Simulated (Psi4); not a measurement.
**One shape, several levels: [CF3]− (SMILES F[C-](F)F)**

Wanted: a comparison of 5 runs (HF/def2-SVP, HF/cc-pVTZ, B3LYP/6-31G*, B2PLYP/pcseg-2, CCSD/cc-pVDZ-DK) of [CF3]−. 

The calculation is run with Psi4 1.11.

4 further runs of the same task are left out: 1 that didn't finish, 3 set aside as unsound or not needed.

### 1 The system as given

[CF3]− has 4 atoms, charge -1, and is taken as a singlet. SMILES: `F[C-](F)F`. The coordinates come from a PBE0-D4/def2-TZVPD relaxation.

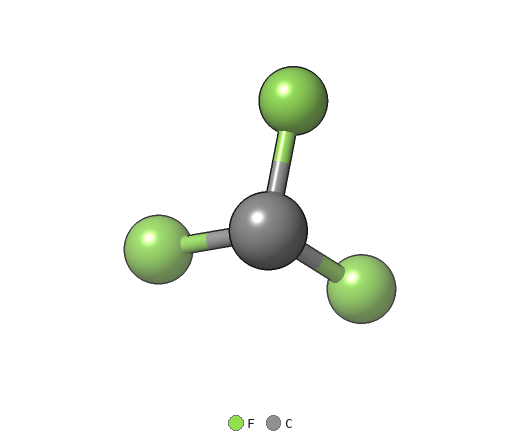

Viewed from a chosen angle; fluorine green, carbon grey.

### 2 Energy and gradient at HF/def2-SVP (run 1)

Input file job.py:

```python
import psi4

psi4.set_memory(1600000000)
psi4.set_num_threads(1)
psi4.core.set_output_file('cf3.out', False)

geom = psi4.geometry("""
-1 1
F     -2.30943430     0.07332137     0.62720010
C     -0.12604473    -0.18991748    -0.90990313
F      1.26649445    -1.95473270     0.55501256
F      1.16917355     2.07132881    -0.27249851
units bohr
symmetry c1
""")

psi4.set_options(dict(basis='def2-SVP', puream=True, e_convergence=1e-09, d_convergence=1e-08, scf_type='pk'))

e_tot, wfn = psi4.gradient("hf", molecule=geom, return_wfn=True)
psi4.oeprop(wfn, "WIBERG_LOWDIN_INDICES", "MAYER_INDICES", "QUADRUPOLE")
print('gradient / Eh bohr^-1')
print(e_tot.np.round(6))
print(f'energy = {wfn.energy():.10f} Eh')
for k, v in sorted(psi4.core.scalar_variables().items()):
    print(f'{k:45s} {v:18.10f}')
```

Run with:

```
$ python job.py
```

cf3.out:

```text
[...]
  Running in c1 symmetry.
[...]
  Nuclear repulsion =  119.483227601080898
[...]
  Multiplicity = 1
[...]
  Nalpha       = 17
  Nbeta        = 17
[...]
    Number of basis functions: 56
[...]
   @RHF iter   1:  -335.78920262418751   -1.03230e+00   7.78894e-03 DIIS/ADIIS
[...]
   @RHF iter  11:  -335.85558572701399   -1.13687e-12   2.80874e-09 DIIS
[...]
    Orbital Energies [Eh]
    ---------------------
    Doubly Occupied:
       1A    -26.025401     2A    -26.025299     3A    -26.025261
       4A    -11.143620     5A     -1.372781     6A     -1.285878
       7A     -1.285805     8A     -0.639155     9A     -0.491827
      10A     -0.491823    11A     -0.472492    12A     -0.409211
      13A     -0.409183    14A     -0.358740    15A     -0.358709
      16A     -0.351736    17A     -0.117918
[...]
  @RHF Final Energy:  -335.85558572701399
   => Energetics <=
    Nuclear Repulsion Energy =            119.4832276010808982
    One-Electron Energy =                -716.1479511985822910
    Two-Electron Energy =                 260.8091378704874046
    Total Energy =                       -335.8555857270139882
[...]
  -Total Gradient:
     Atom            X                  Y                   Z
    ------   -----------------  -----------------  -----------------
       1       -0.016108902675     0.001295004377     0.008142669023
       2       -0.002393519999    -0.003585181761    -0.017433886734
       3        0.009626092838    -0.013316531747     0.007630894405
       4        0.008876329836     0.015606709131     0.001660323307
[...]
 Multipole Moments:
 ------------------------------------------------------------------------------------
     Multipole            Electronic (a.u.)      Nuclear  (a.u.)        Total (a.u.)
 ------------------------------------------------------------------------------------
 L = 1.  Multiply by 2.5417464519 to convert [e a0] to [Debye]
 Dipole X            :          0.1051259           -0.0437911            0.0613348
 Dipole Y            :          0.1585869           -0.0659573            0.0926295
 Dipole Z            :          0.7571401           -0.3159882            0.4411519
 Magnitude           :                                                    0.4549255
 L = 2.  Multiply by 1.3450342976 to convert [e a0^2] to [Debye ang]
 Quadrupole XX       :        -93.8023332           74.8311657          -18.9711675
 Quadrupole XY       :          1.8914866           -1.8720571            0.0194294
[...]
```

On the terminal:

```text
gradient / Eh bohr^-1
[[-0.016109  0.001295  0.008143]
 [-0.002394 -0.003585 -0.017434]
 [ 0.009626 -0.013317  0.007631]
 [ 0.008876  0.015607  0.00166 ]]
energy = -335.8555857270 Eh
CURRENT ENERGY                                   -335.8555857270
CURRENT REFERENCE ENERGY                         -335.8555857270
DD SOLVATION ENERGY                                 0.0000000000
HF KINETIC ENERGY                                 335.4620232447
HF POTENTIAL ENERGY                              -671.3176089717
HF TOTAL ENERGY                                  -335.8555857270
HF VIRIAL RATIO                                     2.0011731953
NUCLEAR REPULSION ENERGY                          119.4832276011
ONE-ELECTRON ENERGY                              -716.1479511986
PCM POLARIZATION ENERGY                             0.0000000000
PE ENERGY                                           0.0000000000
SCF ITERATION ENERGY                             -335.8555857270
SCF ITERATIONS                                     11.0000000000
SCF TOTAL ENERGY                                 -335.8555857270
TWO-ELECTRON ENERGY                               260.8091378705
```

Run time: 2.3 s. Hardware: 1 thread of AMD EPYC 7B13 (Zen 3), shared host; peak memory 0.2 GiB.

### 3 The energy at HF/cc-pVTZ (run 2)

Input file input.dat:

```
memory 1600 MB

molecule {
  -1 1
  F     -1.222100     0.038800     0.331900
  C     -0.066700    -0.100500    -0.481500
  F      0.670200    -1.034400     0.293700
  F      0.618700     1.096100    -0.144200
  symmetry c1
  no_reorient
  no_com
}

set globals {
  basis         cc-pVTZ
  puream        true
  e_convergence 1e-09
  d_convergence 1e-08
  scf_type      pk
}

result, w = energy("hf", return_wfn=True)
print_variables()
```

Run with:

```
$ psi4 -n 1 input.dat output.dat
```

output.dat:

```text
[...]
  Running in c1 symmetry.
[...]
  Nuclear repulsion =  119.483227598376715
[...]
  Multiplicity = 1
[...]
  Nalpha       = 17
  Nbeta        = 17
[...]
    Number of basis functions: 120
[...]
   @RHF iter   1:  -336.19220045862016   -1.05462e+00   3.96152e-03 ADIIS/DIIS
[...]
   @RHF iter  11:  -336.26308724082708   -6.82121e-12   7.02872e-09 DIIS
[...]
    Orbital Energies [Eh]
    ---------------------
    Doubly Occupied:
       1A    -26.039230     2A    -26.039162     3A    -26.039137
       4A    -11.146692     5A     -1.403055     6A     -1.320582
       7A     -1.320512     8A     -0.653895     9A     -0.496683
      10A     -0.496680    11A     -0.478186    12A     -0.415233
      13A     -0.415205    14A     -0.364797    15A     -0.364766
      16A     -0.357282    17A     -0.127095
[...]
  @RHF Final Energy:  -336.26308724082708
   => Energetics <=
    Nuclear Repulsion Energy =            119.4832275983767147
    One-Electron Energy =                -716.5362451341027281
    Two-Electron Energy =                 260.7899302948989089
    Total Energy =                       -336.2630872408270761
[...]
 Multipole Moments:
 ------------------------------------------------------------------------------------
     Multipole            Electronic (a.u.)      Nuclear  (a.u.)        Total (a.u.)
 ------------------------------------------------------------------------------------
 L = 1.  Multiply by 2.5417464519 to convert [e a0] to [Debye]
 Dipole X            :         -0.3303080            0.3798350            0.0495269
 Dipole Y            :         -0.4948242            0.5697524            0.0749282
 Dipole Z            :         -2.3717046            2.7280086            0.3563041
 Magnitude           :                                                    0.3674503
[...]
```

Wall time 6 s (1 thread of AMD EPYC 7B13 (Zen 3), shared host); peak memory 0.61 GiB.

Runs 3 to 4 aren't shown in full; the table further down has their settings and results.

### 4 A single-point energy at CCSD/cc-pVDZ-DK (sfX2C, density fitting, density fitting for correlation) (run 5)

Input file cf3.in:

```
memory 1600 MB

molecule {
  -1 1
  F
  C 1 1.41985
  F 2 1.419903 1 100.02527
  F 2 1.419646 1 100.02439 3 -102.16906
  units angstrom
}

set {
  scf_type     df
  freeze_core  true
  cc_type      df
  relativistic x2c
}

energy("ccsd/cc-pVDZ-DK")
print_variables()
```

Run with:

```
$ psi4 cf3.in cf3.out -n 1
```

cf3.out:

```text
[...]
  Running in c1 symmetry.
[...]
  Nuclear repulsion =  119.483244123578515
[...]
  Multiplicity = 1
[...]
  Nalpha       = 17
  Nbeta        = 17
[...]
    Number of basis functions: 56
[...]
    WARNING: The X2C and Dirac Hamiltonians have substatially different eigenvalues!
             This is probably caused by the recontraction of the basis set.
[...]
   @DF-RHF iter   1:  -336.35145468003265   -1.06456e+00   7.80771e-03 ADIIS/DIIS
[...]
   @DF-RHF iter  11:  -336.41651909283019   -2.38742e-12   5.45078e-09 DIIS
[...]
    Orbital Energies [Eh]
    ---------------------
    Doubly Occupied:
       1A    -26.053850     2A    -26.053779     3A    -26.053758
       4A    -11.139849     5A     -1.394593     6A     -1.311767
       7A     -1.311694     8A     -0.641759     9A     -0.481985
      10A     -0.481982    11A     -0.463274    12A     -0.398583
      13A     -0.398554    14A     -0.346322    15A     -0.346290
      16A     -0.340185    17A     -0.113462
[...]
  @DF-RHF Final Energy:  -336.41651909283019
   => Energetics <=
    Nuclear Repulsion Energy =            119.4832441235785154
    One-Electron Energy =                -717.1361528437888637
    Two-Electron Energy =                 261.2363896273801629
    Total Energy =                       -336.4165190928301854
[...]
 Multipole Moments:
 ------------------------------------------------------------------------------------
     Multipole            Electronic (a.u.)      Nuclear  (a.u.)        Total (a.u.)
 ------------------------------------------------------------------------------------
 L = 1.  Multiply by 2.5417464519 to convert [e a0] to [Debye]
 Dipole X            :         -0.5054236            0.2242157           -0.2812079
 Dipole Y            :         -0.4074473            0.1810602           -0.2263871
 Dipole Z            :         -0.3418634            0.1518587           -0.1900047
 Magnitude           :                                                    0.4079593
[...]
      * MP2 total energy:                  -337.102836719026
[...]
      * CCSD total energy:                 -337.116162670424
[...]
```

Run time: 6 s. Hardware: 1 thread of AMD EPYC 7B13 (Zen 3), shared host; peak memory 0.24 GiB.

### 5 The series

| run | level | task | integration grid | energy (Eh) | HOMO energy (eV) | LUMO energy (eV) | HOMO–LUMO gap (eV) | wall time |
| --- | --- | --- | --- | --- | --- | --- | --- | --- |
| 1 | HF/def2-SVP | gradient | – | -335.855586 | -3.21 | 15.68 | 18.89 | 2.3 s |
| 2 | HF/cc-pVTZ | energy | – | -336.263087 | -3.46 | 14.03 | 17.49 | 6 s |
| 3 | B3LYP/6-31G* (spherical functions) | gradient | 99 radial × 590 angular | -337.566272 | 1.92 | 11.60 | 9.68 | 7.5 s |
| 4 | B2PLYP/pcseg-2 (density fitting for correlation) | energy | 99 radial × 590 angular | -337.568638 | -1.39 | 9.68 | 11.07 | 14 s |
| 5 | CCSD/cc-pVDZ-DK (sfX2C, density fitting, density fitting for correlation) | energy | – | -337.116163 | -3.09 | 15.81 | 18.90 | 6 s |

### 6 Summary of results

| quantity | value |
| --- | --- |
| run 5: total energy | -337.11616 Eh |
| run 5: HOMO energy (Hartree–Fock orbitals) | -3.09 eV |
| run 5: LUMO energy (Hartree–Fock orbitals) | 15.81 eV |
| run 5: HOMO–LUMO gap (to an unbound level, set by the basis) | 18.90 eV |
| run 5: correlation energy (4 core orbitals frozen) | -699.6 mEh |
| run 5: T1 diagnostic | 0.012 |

In words: Over runs 1, 2, 3, 4 the HOMO–LUMO gap runs from 9.68 eV (B3LYP/6-31G*) to 18.89 eV (HF/def2-SVP). The two ends differ in method and basis. The empty levels of an anion lie above zero and hang on the basis. Totals of different functionals can't be ranked against each other. In run 3 the HOMO lies above zero, so the outermost electron may be held by the basis alone. All runs together took 36 s, the longest 14 s.
